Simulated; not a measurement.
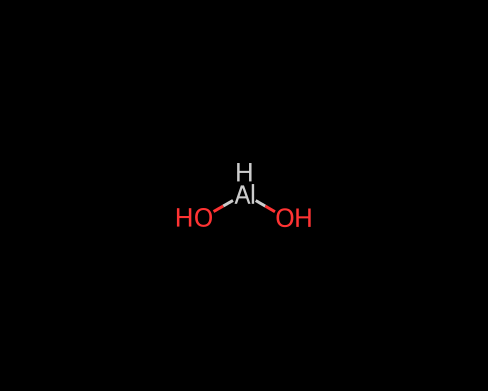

The drawing above gives the connectivity. The computed structure is the end point of a PBE-D4/def2-SVP optimisation. No frequency run is at hand to confirm it as a minimum.

Describe the 3D structure.

The molecule is AlH₃O₂. Its SMILES string is `[OH][AlH][OH]`. The point group is C2v. All atoms lie on one plane. Coordination: 2 O bent; 1 Al trigonal planar.

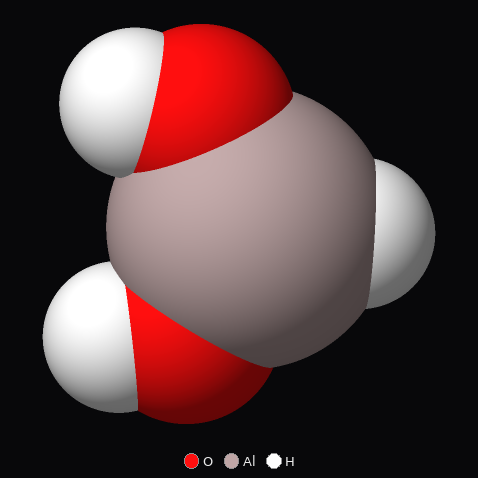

The calculation behind this (6 atoms in its input) needed 2.5 s of wall time on 4 threads of Intel Xeon 6975P-C. The host was shared, and the program was a development build.
